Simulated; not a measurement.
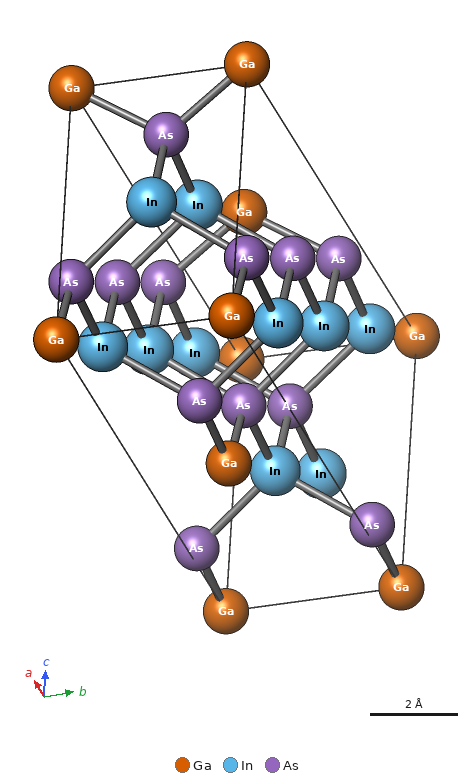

Fig. 1: The input geometry (ball-and-stick view of the cell 2 times as large as that of the calculation, set on its symmetry axes, seen at an oblique angle). An atom can appear more than once, as a periodic image. Near neighbours in the periodic cell (some may lie outside the picture): Ga has 4 As at 2.46 to 2.52 Å; In has 4 As at 2.61 to 2.67 Å; As has 2 Ga at 2.52 Å and 2 In at 2.65 to 2.67 Å; As has 1 Ga at 2.46 to 2.48 Å and 3 In at 2.62 to 2.65 Å; As has 4 In at 2.61 to 2.63 Å.

Single-point calculation of In₃GaAs₄

System: In₃GaAs₄ (Cm, 8 atoms in the cell).
Method: DFT, PBE with spin-orbit coupling, plane waves, PAW.

The structure was built on a prototype by a generator; it need not be a known phase. The run did not end well. The geometry comes from this level: r2SCAN.

**Input file**
```yaml
crystal:
  lattice:
    - [7.0322728956, -2.1201931441, 0.0037735356]
    - [7.0322728956, 2.1201931441, 0.0037735356]
    - [-1.2747132199, 0.0, 7.2411289911]
  atoms:
    - { symbol: Ga, position: [0.0001831336, 0.0001831336, -0.0008318715] }
    - { symbol: In, position: [0.4999822234, 0.4999822234, 0.4998718311] }
    - { symbol: In, position: [0.2521196505, 0.2521196505, 0.7558070106] }
    - { symbol: In, position: [0.7473556576, 0.7473556576, 0.2441561133] }
    - { symbol: As, position: [0.5564115541, 0.5564115541, 0.1707803058] }
    - { symbol: As, position: [0.0613991569, 0.0613991569, 0.7023865885] }
    - { symbol: As, position: [0.8226838156, 0.8226838156, 0.9413344505] }
    - { symbol: As, position: [0.3098648082, 0.3098648082, 0.4364955717] }
kpoints:
  mp_grid: { grid: [6, 6, 4] }
  band_path:
    path:
      - [0.0, 0.0, 0.0]
      - [-0.2734245664, 0.2734245664, 0.0]
      - [0.2734245664, 0.7265754336, 0.0]
      - [0.5, 0.5, 0.0]
      - [0.5, 0.5, -0.5]
      - [0.2656796423, 0.7343203577, -0.5]
      - [-0.2656796423, 0.2656796423, -0.5]
      - [0.0, 0.0, -0.5]
      - [0.0, 0.5, -0.5]
      - [0.05, 0.05, -0.05]
    npoints: 1
hamiltonian:
  xc: pbe
scf:
  occupations: { method: fermi_dirac, width: 0.02 }
  n_extra_bands: 12
magnetization:
  noncollinear: true
  spin_orbit: true
output:
  forces: true
  stress: true
  eigenvalues: true
  write_density: true
  write_potential: true
  elf: true
  volumetric_format: npy
```

Run as:
```bash
dft run input.yaml --threads 4 --pin off --max-ram 6451MiB --backend cpu --events-out ev --progress --plain --runs-dir out
```

**Output**
```
scf.n_extra_bands = 12 over 112 filled bands (N_el = 112.0): the run solves 124 bands
Engine: dft, aarch64-unknown-linux-gnu
Pseudopotentials: kind: paw_fr
Pseudopotential: Ga, paw_fr, valence charge 13, recommended cutoff 420 eV (normal), Ga.paw#standard-fr
Pseudopotential: In, paw_fr, valence charge 13, recommended cutoff 420 eV (normal), In.paw#standard-fr
Pseudopotential: As, paw_fr, valence charge 15, recommended cutoff 420 eV (normal), As.paw#standard-fr
Functional definition: PBE
  parameter kappa = 0.804
  parameter beta = 0.06672455060314922
  exchange = pbe_x(kappa = kappa, mu = beta*pi^2/3)
  correlation = pbe_c(beta = beta)
non-collinear run that drives no moment, with spin-orbit: no starting moment large enough to seed its density (crystal.atoms[].spin), no starting occupations that ask for one, no magnetisation constraint and no magnetic field, so the semilocal B_xc is pinned to zero
Crystal: 8 atoms, lattice volume = 215.948 Å³
Basis set: ecut = 420 eV, 4229 PW (Γ), exchange–correlation on 100×100×100 points (8 copies of the dense FFT grid, shifted against one another)
Bands: 124, of which v1, the nominal top of the filled ones, is band 112 counted from 1 (111 counted from 0)
Symmetry: 2 space group operations + 2 with time reversal
Magnetic group: BNS 8.33 (UNI 40), of the structure as read, at distance tolerance 6.0e-5 Å
k-points: 47 of 144 (time reversal used)
Projection manifold: j_resolved (fully-relativistic pseudo-atomic orbitals)
Non-local potential: Ga, projectors of the file, l = 0: 2, l = 1: 4, l = 2: 6, l = 3: 2
Non-local potential: In, projectors of the file, l = 0: 2, l = 1: 4, l = 2: 4, l = 3: 4
Non-local potential: As, projectors of the file, l = 0: 2, l = 1: 4, l = 2: 6, l = 3: 2
PAW form: soft (Blöchl's): semilocal exchange-correlation on the pseudo side does not see the compensation charge
PAW one-centre angular grid: Ga, 590 points (default); XC on 64 Gauss nodes
PAW one-centre angular grid: In, 590 points (default); XC on 64 Gauss nodes
PAW one-centre angular grid: As, 590 points (default); XC on 64 Gauss nodes
Initial density: superposition of atomic densities (chi_scale 0.1, normalization cell, long waves kept (reshape's long-wave potential 0.02 eV rms))
Initial wavefunctions: pseudopotential atomic-orbital guess
Functional: x = pbe(κ = 0.804, μ = 0.2195149727645171), c = pbe(β = 0.06672455060314922)
SCF iter   1: F=—  HF=-40009.686001 eV  |F-HF|=—  |Δ(HF+E_count)|=         —  Δρ=3.09e-2  dr2=1.55e0  dr2_m=0.00e0 (ungated)  ethr=3.10e-3  |M|=0.00e0 ∫|m|=0.00e0 μB  |m|>n=0.0e0 m-floor=0.0e0 τ_xc=0.0e0  β_m=0.30  ⟨swp⟩=6.6  Hψ=26833  notcnv=0
preconditioner: auto → Kerker (q_TF=auto, 2.446 Å⁻¹)  [metal: Δε(μ)=0.033 eV  Ē_g=12.958 eV  σ=0.020 eV  W_gap=0.39  n_scr=54 (ndim 8)  ℏωp=21.4 eV  f_vac=0.009  D(μ)=0.32/eV (n_scr^D=0)]
spin=Noncollinear: Kerker preconditioning applied to the charge; magnetization (m_x, m_y, m_z) channels mix plain (no charge-response kernel on spin).
SCF iter   2: F=—  HF=-40009.595920 eV  |F-HF|=—  |Δ(HF+E_count)|=   9.01e-2  Δρ=2.37e-2  dr2=1.00e0  dr2_m=0.00e0 (ungated)  ethr=1.39e-3  |M|=0.00e0 ∫|m|=0.00e0 μB  |m|>n=0.0e0 m-floor=0.0e0 τ_xc=0.0e0  β_m=0.65  ⟨swp⟩=1.0  Hψ=7050  notcnv=0  defer=31
SCF iter   3: F=—  HF=-40009.433756 eV  |F-HF|=—  |Δ(HF+E_count)|=   1.62e-1  Δρ=3.47e-3  dr2=5.64e-2  dr2_m=0.00e0 (ungated)  ethr=8.96e-4  |M|=0.00e0 ∫|m|=0.00e0 μB  |m|>n=0.0e0 m-floor=0.0e0 τ_xc=0.0e0  β_m=0.78  ⟨swp⟩=2.5  Hψ=6542  notcnv=0  defer=71
SCF iter   4: F=—  HF=-40009.444891 eV  |F-HF|=—  |Δ(HF+E_count)|=   1.11e-2  Δρ=2.79e-3  dr2=1.97e-2  dr2_m=0.00e0 (ungated)  ethr=5.04e-5  |M|=0.00e0 ∫|m|=0.00e0 μB  |m|>n=0.0e0 m-floor=0.0e0 τ_xc=0.0e0  β_m=0.72  ⟨swp⟩=2.4  Hψ=9513  notcnv=0  defer=266
SCF iter   5: F=—  HF=-40009.446296 eV  |F-HF|=—  |Δ(HF+E_count)|=   1.41e-3  Δρ=1.11e-3  dr2=3.84e-3  dr2_m=0.00e0 (ungated)  ethr=1.76e-5  |M|=0.00e0 ∫|m|=0.00e0 μB  |m|>n=0.0e0 m-floor=0.0e0 τ_xc=0.0e0  β_m=0.85  ⟨swp⟩=2.0  Hψ=9551  notcnv=0  defer=266
SCF iter   6: F=—  HF=-40009.449699 eV  |F-HF|=—  |Δ(HF+E_count)|=   3.40e-3  Δρ=4.34e-4  dr2=6.49e-4  dr2_m=0.00e0 (ungated)  ethr=3.43e-6  |M|=0.00e0 ∫|m|=0.00e0 μB  |m|>n=0.0e0 m-floor=0.0e0 τ_xc=0.0e0  β_m=0.85  ⟨swp⟩=2.0  Hψ=9244  notcnv=0  defer=266
SCF iter   7: F=—  HF=-40009.450285 eV  |F-HF|=—  |Δ(HF+E_count)|=   5.85e-4  Δρ=1.65e-4  dr2=1.07e-4  dr2_m=0.00e0 (ungated)  ethr=5.79e-7  |M|=0.00e0 ∫|m|=0.00e0 μB  |m|>n=0.0e0 m-floor=0.0e0 τ_xc=0.0e0  β_m=0.93  ⟨swp⟩=2.0  Hψ=10994  notcnv=0  defer=266
SCF iter   8: F=—  HF=-40009.450372 eV  |F-HF|=—  |Δ(HF+E_count)|=   8.75e-5  Δρ=6.56e-5  dr2=4.24e-5  dr2_m=0.00e0 (ungated)  ethr=9.55e-8  |M|=0.00e0 ∫|m|=0.00e0 μB  |m|>n=0.0e0 m-floor=0.0e0 τ_xc=0.0e0  β_m=0.78  ⟨swp⟩=2.0  Hψ=10828  notcnv=0  defer=266
SCF iter   9: F=—  HF=-40009.450327 eV  |F-HF|=—  |Δ(HF+E_count)|=   4.53e-5  Δρ=3.99e-5  dr2=2.13e-5  dr2_m=0.00e0 (ungated)  ethr=3.79e-8  |M|=0.00e0 ∫|m|=0.00e0 μB  |m|>n=0.0e0 m-floor=0.0e0 τ_xc=0.0e0  β_m=0.89  ⟨swp⟩=2.0  Hψ=11086  notcnv=0  defer=266
SCF iter  10: F=—  HF=-40009.450325 eV  |F-HF|=—  |Δ(HF+E_count)|=   1.77e-6  Δρ=1.73e-5  dr2=2.13e-6  dr2_m=0.00e0 (ungated)  ethr=1.90e-8  |M|=0.00e0 ∫|m|=0.00e0 μB  |m|>n=0.0e0 m-floor=0.0e0 τ_xc=0.0e0  β_m=0.95  ⟨swp⟩=2.0  Hψ=7068  notcnv=0  defer=266
SCF iter  11: F=—  HF=-40009.450326 eV  |F-HF|=—  |Δ(HF+E_count)|=   1.16e-6  Δρ=8.59e-6  dr2=2.53e-7  dr2_m=0.00e0 (ungated)  ethr=1.91e-9  |M|=0.00e0 ∫|m|=0.00e0 μB  |m|>n=0.0e0 m-floor=0.0e0 τ_xc=0.0e0  β_m=0.79  ⟨swp⟩=2.0  Hψ=10828  notcnv=0  defer=266
```

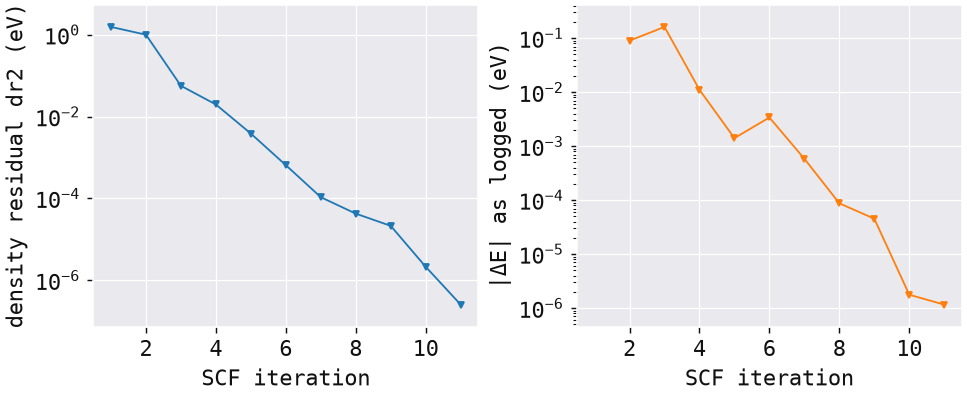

Fig. 2: Convergence of the self-consistent field: density residual dr2 and size of the energy change against the SCF iteration. The run ended after 11 iterations.

**What the run reported**

- outcome: stopped at the time limit
- space group (tolerance 0.01 Å): Cm (8)
- hardware: 4 threads of Arm Neoverse V1, 24 GiB of memory available, shared host
- wall time: 4 min (CPU time 16 min)
- peak memory: 3.6 GiB

**Diagnosis**

The run was cut off by its time limit, so the output is incomplete.
